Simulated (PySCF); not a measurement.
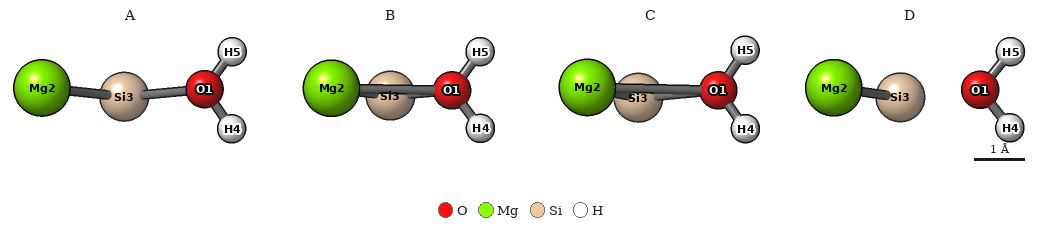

4 geometries from one relaxation of MgSiH₂O, in shuffled order. The picture is a ball-and-stick view, seen face on.

All numbers below come from RKS PBE-D4/def2-SVP, density fitting (PySCF 2.14.0). 

Q: Put them in the order of the run, from the start to the converged end.

A: B, C, D, A. They are steps 0, 3, 8, 25, at +373.3 kJ/mol, +24.4 kJ/mol, +6.07 kJ/mol relative to the last. After 25 geometry steps the energy has fallen by 373.3 kJ/mol. Mg2 moves most after the best rigid fit: 0.62 Å. By element the largest moves are Mg 0.62 Å, O 0.31 Å, Si 0.27 Å, H 0.25 Å. Some distances before and after: O1–Mg2 2.498 → 3.336 Å, Mg2–Si3 1.919 → 2.531 Å, O1–Si3 1.600 → 2.159 Å, O1–H4 0.970 → 0.977 Å. Bond angles that change, for instance: Si3–O1–H4 119.7° → 108.1°, Si3–O1–H5 119.7° → 108.6°.

The PySCF run behind this (5 atoms in its input) needed 1.7 min of wall time on 2 threads of AMD EPYC 7B13. The host was shared with other jobs, which can slow a run.
